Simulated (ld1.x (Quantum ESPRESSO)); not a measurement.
# Pseudopotential generation for samarium: PAW, LDA (PW92)

Task: generate the file, and judge it by its errors in other configurations, its logarithmic derivatives, its ghosts and its cutoff.

The numbers are computed with ld1.x (Quantum ESPRESSO) 7.5 (LDA (PW92), scalar-relativistic, spin-unpolarised reference atom).

## 1. The atom and the settings

Typed settings, in words:

| Property | Result |
| --- | --- |
| element | samarium (Sm, Z = 62) |
| type | PAW |
| frozen core | [Kr] |
| valence charge | 26 |
| reference configuration | 4d10 4f6 5s2 5p6 5d0 6s0 6p0 (charge +2) |
| partial waves | 5s (bound): rcut 2.30, rcutus 2.60 bohr; 6s (bound, empty): rcut 2.30, rcutus 2.60 bohr; 5p (bound): rcut 2.60, rcutus 3.20 bohr; 6p (bound, empty): rcut 2.60, rcutus 3.20 bohr; 4d (bound): rcut 0.90, rcutus 0.95 bohr; 5d (bound, empty): rcut 0.90, rcutus 0.95 bohr; 4f (bound): rcut 0.95, rcutus 1.10 bohr; 4f channel at -0.2 Ry: rcut 0.95, rcutus 1.10 bohr |
| local potential | all-electron potential smoothed inside 2.45 bohr (lloc = -1) |
| core correction | Bessel-smoothed model core, default radius (core density twice the valence density) |
| augmentation charge | PSQ, inside the norm-conserving radii |

## 2. Generation

Input file Sm.in:

```
 &input
   title='Sm', zed=62., rel=1, dft='PW', iswitch=3,
   config='[Xe] 4f6 5d0 6s0 6p0',
   nld=4, rlderiv=3.50, eminld=-12.0, emaxld=5.0, deld=0.04
 /
 &inputp
   pseudotype=3, lpaw=.true., tm=.true., lloc=-1, rcloc=2.45,
   nlcc=.true., new_core_ps=.true.,
   which_augfun='PSQ', rmatch_augfun_nc=.true.,
   file_pseudopw='Sm.UPF', file_wfcaegen='ae.wfc', file_wfcncgen='nc.wfc', file_beta='beta', file_chi='chi', file_wfcusgen='us.wfc'
 /
8
5S  1  0   2.00   0.00  2.30  2.60  0.0
6S  2  0   0.00   0.00  2.30  2.60  0.0
5P  2  1   6.00   0.00  2.60  3.20  0.0
6P  3  1   0.00   0.00  2.60  3.20  0.0
4D  3  2  10.00   0.00  0.90  0.95  0.0
5D  4  2   0.00   0.00  0.90  0.95  0.0
4F  4  3   6.00   0.00  0.95  1.10  0.0
4F  4  3   0.00  -0.20  0.95  1.10  0.0
 &test
   configts(1)='4d10 4f6 5s2 5p6 5d0 6s0 6p0'
 /
```

Started as:

```console
$ ld1.x < Sm.in > Sm.out
```

The output, Sm.out (without the banner and most projector matrices):

```text
     Program LD1 v.7.5
     --------------------------- All-electron run ----------------------------

     Sm
     scalar relativistic calculation

     atomic number is 62.00
     dft =PW   lsd =0 sic =0 latt =0  beta=0.20 tr2=1.0E-14
     Exchange-correlation= PW
                           (   1   4   0   0   0   0   0)
     mesh =1259 r(mesh) =  99.27220 a.u. xmin = -7.00 dx = 0.01250
     1 Ry =  13.60569312 eV, c = 137.03599908

     n l     nl                  e(Ry)          e(Ha)          e(eV)
     1 0     1S 1( 2.00)     -3428.5902     -1714.2951    -46648.3457
     2 0     2S 1( 2.00)      -561.1633      -280.5816     -7635.0155
     2 1     2P 1( 6.00)      -500.9060      -250.4530     -6815.1733
     3 0     3S 1( 2.00)      -123.6683       -61.8341     -1682.5925
     3 1     3P 1( 6.00)      -104.8313       -52.4157     -1426.3030
     4 0     4S 1( 2.00)       -25.3198       -12.6599      -344.4934
     4 1     4P 1( 6.00)       -19.1264        -9.5632      -260.2276
     3 2     3D 1(10.00)       -79.2721       -39.6360     -1078.5515
     5 0     5S 1( 2.00)        -4.1804        -2.0902       -56.8770
     5 1     5P 1( 6.00)        -2.6990        -1.3495       -36.7222
     4 2     4D 1(10.00)       -10.4369        -5.2184      -142.0008
     4 3     4F 1( 6.00)        -1.1761        -0.5881       -16.0017
     5 2     5D 1( 0.00)        -1.0126        -0.5063       -13.7766
     6 0     6S 1( 0.00)        -1.0134        -0.5067       -13.7878
     6 1     6P 1( 0.00)        -0.7110        -0.3555        -9.6742

     final scf error:  5.4E-15 reached in  28 iterations

     Etot =  -20838.713284 Ry,  -10419.356642 Ha, -283525.138017 eV

     Ekin =   22271.509406 Ry,   11135.754703 Ha,  303019.322370 eV
     Encl =  -50686.998223 Ry,  -25343.499111 Ha, -689631.743143 eV
     Eh   =    8032.213129 Ry,    4016.106565 Ha,  109283.826936 eV
     Exc  =    -455.437597 Ry,    -227.718798 Ha,   -6196.544180 eV

     normalization and overlap integrals

     s(1S/1S) =  1.000000  <r> =   0.0228  <r2> =    0.0007  r(max) =   0.0144
     s(2S/2S) =  1.000000  <r> =   0.0971  <r2> =    0.0111  r(max) =   0.0819
     s(2P/2P) =  1.000000  <r> =   0.0855  <r2> =    0.0089  r(max) =   0.0662
     s(3S/3S) =  1.000000  <r> =   0.2552  <r2> =    0.0744  r(max) =   0.2341
     s(3P/3P) =  1.000000  <r> =   0.2535  <r2> =    0.0745  r(max) =   0.2283
     s(4S/4S) =  1.000000  <r> =   0.5795  <r2> =    0.3792  r(max) =   0.5408
     s(4P/4P) =  1.000000  <r> =   0.6137  <r2> =    0.4285  r(max) =   0.5615
     s(3D/3D) =  1.000000  <r> =   0.2311  <r2> =    0.0628  r(max) =   0.1869
     s(5S/5S) =  1.000000  <r> =   1.4063  <r2> =    2.2256  r(max) =   1.2654
     s(5P/5P) =  1.000000  <r> =   1.6470  <r2> =    3.0773  r(max) =   1.4339
     s(4D/4D) =  1.000000  <r> =   0.6713  <r2> =    0.5233  r(max) =   0.5903
     s(4F/4F) =  1.000000  <r> =   0.9904  <r2> =    1.3267  r(max) =   0.6129
     s(5D/5D) =  1.000000  <r> =   2.5189  <r2> =    7.3736  r(max) =   2.0347
     s(6S/6S) =  1.000000  <r> =   3.5117  <r2> =   13.7840  r(max) =   3.1911
     s(6P/6P) =  1.000000  <r> =   4.3109  <r2> =   20.8523  r(max) =   3.8976

     ------------------------ End of All-electron run ------------------------

     --------------------- Generating PAW atomic setup --------------------

      Generating local potential from pseudized AE potential:
      Matching radius rcloc =   2.4500

      Local pseudo, rcloc= 2.454 Estimated cut-off energy=     3.87 Ry

      Computing core charge for nlcc:

       r > 0.40 : true rho core
      Core charge pseudized with two Bessel functions
      Integrated core pseudo-charge :  22.68
      Wfc-us  5S rcutus= 2.580  Estimated cut-off energy=     8.58 Ry
      Wfc-us  6S rcutus= 2.580  Estimated cut-off energy=    17.65 Ry
      Wfc-us  5P rcutus= 3.231  Estimated cut-off energy=     8.54 Ry
      Wfc-us  6P rcutus= 3.231  Estimated cut-off energy=     6.70 Ry
      Wfc-us  4D rcutus= 0.949  Estimated cut-off energy=   132.79 Ry
      Wfc-us  5D rcutus= 0.949  Estimated cut-off energy=   222.06 Ry
      Wfc-us  4F rcutus= 1.103  Estimated cut-off energy=   128.75 Ry
      Wfc-us  4F rcutus= 1.103  Estimated cut-off energy=   135.11 Ry

     Required augmentation: PSQ   radius:    3.200000

     Q pseudized with Bessel functions
     Expected ecutrho=     664.8915 due to l1=  3   l2=  3

     Estimated PAW energy =-1028.075902 Ryd

     The PAW screened D coefficients
     1.29654     2.66869     0.00000     0.00000     0.00000     0.00000
     0.00000     0.00000
     2.66869     2.07583     0.00000     0.00000     0.00000     0.00000
     0.00000     0.00000
     0.00000     0.00000    -1.52928    -0.53519     0.00000     0.00000
     0.00000     0.00000
     0.00000     0.00000    -0.53519     0.08635     0.00000     0.00000
     0.00000     0.00000
     0.00000     0.00000     0.00000     0.00000   -22.57986    -4.98705
     0.00000     0.00000
     0.00000     0.00000     0.00000     0.00000    -4.98705    -2.39533
     0.00000     0.00000
     0.00000     0.00000     0.00000     0.00000     0.00000     0.00000
    -8.54340    -4.89107
     0.00000     0.00000     0.00000     0.00000     0.00000     0.00000
    -4.89107    -2.85733

     The PAW descreened D coefficients (US)
     2.02672     0.57641     0.00000     0.00000     0.00000     0.00000
     0.00000     0.00000
     0.57641     0.52615     0.00000     0.00000     0.00000     0.00000
     0.00000     0.00000
     0.00000     0.00000     2.57917     1.70799     0.00000     0.00000
     0.00000     0.00000
     0.00000     0.00000     1.70799     1.16821     0.00000     0.00000
     0.00000     0.00000
     0.00000     0.00000     0.00000     0.00000   -20.50790    -5.10024
     0.00000     0.00000
     0.00000     0.00000     0.00000     0.00000    -5.10024    -2.53826
     0.00000     0.00000
     0.00000     0.00000     0.00000     0.00000     0.00000     0.00000
    -6.60368    -3.26350
     0.00000     0.00000     0.00000     0.00000     0.00000     0.00000
    -3.26350    -1.75509

     ------------------- End of pseudopotential generation -------------------

     [... the all-electron block is printed once more ...]


     Computing logarithmic derivative in   3.50481
     Computing logarithmic derivative in   3.50481
     Computing the partial wave expansion
     R is outside the sphere for l=    0 j= 0.00
     R is outside the sphere for l=    0 j= 0.00
     R is outside the sphere for l=    1 j= 0.00
     R is outside the sphere for l=    1 j= 0.00
     R is outside the sphere for l=    2 j= 0.00
     R is outside the sphere for l=    2 j= 0.00
     R is outside the sphere for l=    3 j= 0.00
     R is outside the sphere for l=    3 j= 0.00

     ---------------------- Testing the pseudopotential ----------------------

     Sm
     scalar relativistic calculation

     atomic number is 62.00   valence charge is 26.00
     dft = SLA  PW   NOGX NOGC   lsd =0 sic =0 latt =0  beta=0.20 tr2=1.0E-14
     mesh =1259 r(mesh) =  99.27220 xmin = -7.00 dx = 0.01250

     n l     nl             e AE (Ry)        e PS (Ry)    De AE-PS (Ry)
     3 2     4D   1(10.00)      -10.43686      -10.43687        0.00000
     4 3     4F   1( 6.00)       -1.17610       -1.17610        0.00000
     1 0     5S   1( 2.00)       -4.18038       -4.18038        0.00000
     2 1     5P   1( 6.00)       -2.69903       -2.69903        0.00000
     4 2     5D   1( 0.00)       -1.01256       -1.01256        0.00000
     2 0     6S   1( 0.00)       -1.01339       -1.01339        0.00000
     3 1     6P   1( 0.00)       -0.71104       -0.71104        0.00000

     eps = 3.2E-16  iter =  4

     Etot =  -20838.713284 Ry,  -10419.356642 Ha, -283525.138017 eV
     Etotps = -1028.075902 Ry,    -514.037951 Ha,  -13987.685226 eV

     Ekin =     943.400150 Ry,     471.700075 Ha,   12835.612934 eV
     Encl =   -2031.867828 Ry,   -1015.933914 Ha,  -27644.970132 eV
     Ehrt =     515.829371 Ry,     257.914686 Ha,    7018.216129 eV
     Ecxc =    -455.437595 Ry,    -227.718798 Ha,   -6196.544156 eV
     (Ecc =    -117.365162 Ry,     -58.682581 Ha,   -1596.834381 eV)

     ---------------------- End of pseudopotential test ----------------------
```

It took 2.3 s on 1 thread of AMD EPYC 9R45, shared host. This counts the later configuration tests of the new file too.

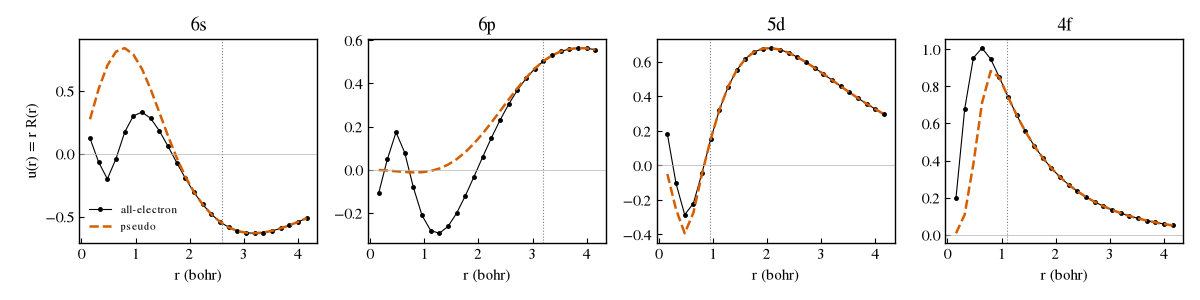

All-electron and pseudo partial waves (6s, 6p, 5d, 4f), with the matching radii dotted. The curves join 26 sampled radii, too few to resolve the innermost nodes.

## 3. Transferability test

Input file Sm.test.in:

```
 &input
   title='Sm', zed=62., rel=1, dft='PW', iswitch=2,
   config='[Xe] 4f6 5d0 6s0 6p0'
 /
 &test
   file_pseudo='Sm.UPF', nconf=10,
   configts(1)='4d10 4f6 5s2 5p6 5d0 6s0 6p0',
   configts(2)='4d10 4f6 5s2 5p6 5d0 6s2 6p0',
   configts(3)='4d10 4f6 5s2 5p6 5d0 6s1 6p0',
   configts(4)='4d10 4f5 5s2 5p6 5d0 6s0 6p0',
   configts(5)='4d10 4f6 5s2 5p6 5d0 6s0 6p1',
   configts(6)='4d10 4f6 5s2 5p6 5d0 6s1.5 6p0',
   configts(7)='4d10 4f5 5s2 5p6 5d1 6s1 6p0',
   configts(8)='4d10 4f6 5s2 5p6 5d1 6s0 6p0',
   configts(9)='4d10 4f6 5s2 5p6 5d0 6s0 6p0', lsdts(9)=1,
   configts(10)='4d10 4f6 5s2 5p6 5d0 6s2 6p0', lsdts(10)=1
 /
```

Started as:

```console
$ ld1.x < Sm.test.in > Sm.test.out
```

Sm.test.out, the pseudopotential blocks:

```text
     ---------------------- Testing the pseudopotential ----------------------

     Sm
     scalar relativistic calculation

     atomic number is 62.00   valence charge is 26.00
     dft =SLA  PW   NOGX NOGC   lsd =0 sic =0 latt =0  beta=0.20 tr2=1.0E-14
     mesh =1259 r(mesh) =  99.27220 xmin = -7.00 dx = 0.01250

     n l     nl             e AE (Ry)        e PS (Ry)    De AE-PS (Ry)
     3 2     4D   1(10.00)      -10.43686      -10.43687        0.00000
     4 3     4F   1( 6.00)       -1.17610       -1.17610        0.00000
     1 0     5S   1( 2.00)       -4.18038       -4.18038        0.00000
     2 1     5P   1( 6.00)       -2.69903       -2.69903        0.00000
     4 2     5D   1( 0.00)       -1.01256       -1.01256        0.00000
     2 0     6S   1( 0.00)       -1.01339       -1.01339        0.00000
     3 1     6P   1( 0.00)       -0.71104       -0.71104        0.00000

     eps = 3.2E-16  iter =  4

     Etot =  -20838.713284 Ry,  -10419.356642 Ha, -283525.138017 eV
     Etotps = -1028.075902 Ry,    -514.037951 Ha,  -13987.685226 eV

     Ekin =     943.400150 Ry,     471.700075 Ha,   12835.612934 eV
     Encl =   -2031.867828 Ry,   -1015.933914 Ha,  -27644.970133 eV
     Ehrt =     515.829371 Ry,     257.914686 Ha,    7018.216129 eV
     Ecxc =    -455.437595 Ry,    -227.718798 Ha,   -6196.544157 eV
     (Ecc =    -117.365162 Ry,     -58.682581 Ha,   -1596.834381 eV)

     ---------------------- End of pseudopotential test ----------------------
```

9 tests gave no usable energy difference (4d10 4f6 5s2 5p6 5d0 6s2 6p0; 4d10 4f6 5s2 5p6 5d0 6s1 6p0; 4d10 4f5 5s2 5p6 5d0 6s0 6p0; 4d10 4f6 5s2 5p6 5d0 6s0 6p1; others); the test run stopped with "negative rho".

## 4. Does it scatter like the atom?

Taken from the files of the generation run. The phase is arctan(r·u′/u) with u = r·R, unwrapped, with energies in Ry. A pole is an energy at which the radial function vanishes at the test radius. The pseudo phase is shifted by a multiple of π to meet the all-electron one at the reference energy. Levels narrower than the energy grid can be missing from the poles. The last column is the largest difference on the grid between −1 and +1 Ry.

```tsv
channel	radius (bohr)	reference (Ry)	poles AE	poles PS	window around the reference with phases within 0.05 rad (Ry)	largest difference near zero (rad)
s	3.50	-1.01	-4.18, 0.28	-4.18, 0.28	below 2.3	0.002
p	3.50	-0.71	-2.65, 1.23	-2.65, 0.87, 4.49	below 0.8	0.059
d	3.50	-1.01	-0.67, 2.99	-0.67, 3.10	below 0.8	0.082
f	3.50	-1.18	-1.18, 1.48	-1.18, 1.48	below 3.0	0.001
```

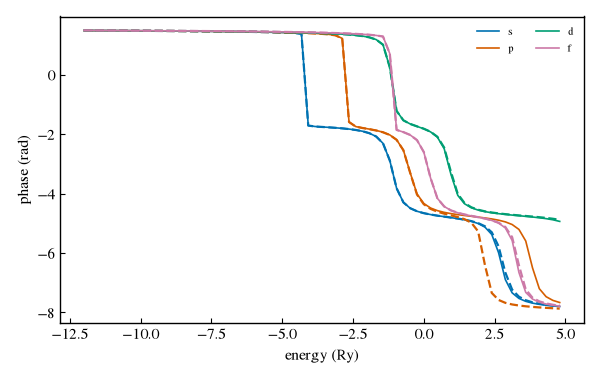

All-electron (solid) and pseudo (dashed) phases against energy.

## 5. Cutoff and ghost test in a Bessel basis

A separate test, outside the generator: the pseudo-atom's Hamiltonian at the reference potential is diagonalised in spherical Bessel functions j_l(qr) that vanish at 20 bohr, with q² up to the cutoff.

All-electron valence levels (Ry): 5s -4.1804, 6s -1.0134, 5p -2.6990, 6p -0.7110, 4d -10.4369, 5d -1.0126, 4f -1.1761. The lowest levels of each channel (Ry) by cutoff; the last column sums, over occupied levels, occupation times the distance from the level at 400 Ry. A positive value at high cutoff is not a bound level.

```csv
cutoff (Ry),s #1,s #2,p #1,p #2,d #1,d #2,f #1,Σ f·Δε (mRy)
8,-4.1793,-0.9861,-2.6986,-0.7109,-1.3952,-0.4266,-0.2959,95703.8
18,-4.1803,-1.0132,-2.6990,-0.7110,-3.7284,-0.5900,-0.3010,72336.8
35,-4.1804,-1.0134,-2.6990,-0.7110,-7.2383,-0.7003,-0.3112,37176.4
55,-4.1804,-1.0134,-2.6990,-0.7110,-9.4162,-0.7742,-0.5022,14250.6
90,-4.1804,-1.0134,-2.6990,-0.7110,-10.3507,-0.8849,-1.1390,1085.4
140,-4.1804,-1.0134,-2.6990,-0.7110,-10.4333,-1.0000,-1.1742,48.0
200,-4.1804,-1.0134,-2.6990,-0.7110,-10.4365,-1.0121,-1.1760,5.9
230,-4.1804,-1.0134,-2.6990,-0.7110,-10.4366,-1.0122,-1.1760,4.2
300,-4.1804,-1.0134,-2.6990,-0.7110,-10.4369,-1.0125,-1.1761,0.9
400,-4.1804,-1.0134,-2.6990,-0.7110,-10.4369,-1.0126,-1.1762,0.0
```

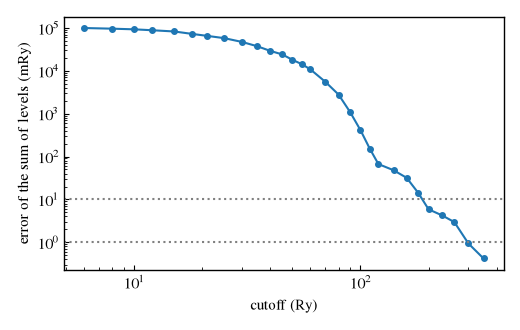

Occupation-weighted error of the valence levels against the cutoff; the dotted lines mark 10 and 1 mRy.

The sum stays within 10 mRy from 200 Ry and within 1 mRy from 300 Ry. The sum leaves out empty levels, which can need more. Ghost test: no level below the all-electron spectrum of its channel (s, p, d, f tested).

## 6. Outcome

| quantity | value |
| --- | --- |
| cutoffs for 10 and 1 mRy, occupied levels | 200 Ry and 300 Ry |
| bound ghosts | none found |
| configuration tests | no usable energy difference |
| largest phase difference near zero energy, channels read | 0.082 rad |
| lowest eigenvalue of the overlap (Bessel basis) | 0.039 (s) |
| density cutoff estimated by the generator | 665 Ry |

**Reading.** The test run broke off, so later configurations gave nothing; no test gave an energy difference. The potential is very hard: the looser tolerance needs 200 Ry. The slowest occupied level is 4d: taken alone it needs 200 Ry to come within 1 mRy, against 160 Ry for 4f. It is free of bound ghosts as far as tested. Near zero energy the largest phase difference among the channels read is 0.08 rad, in the d channel.
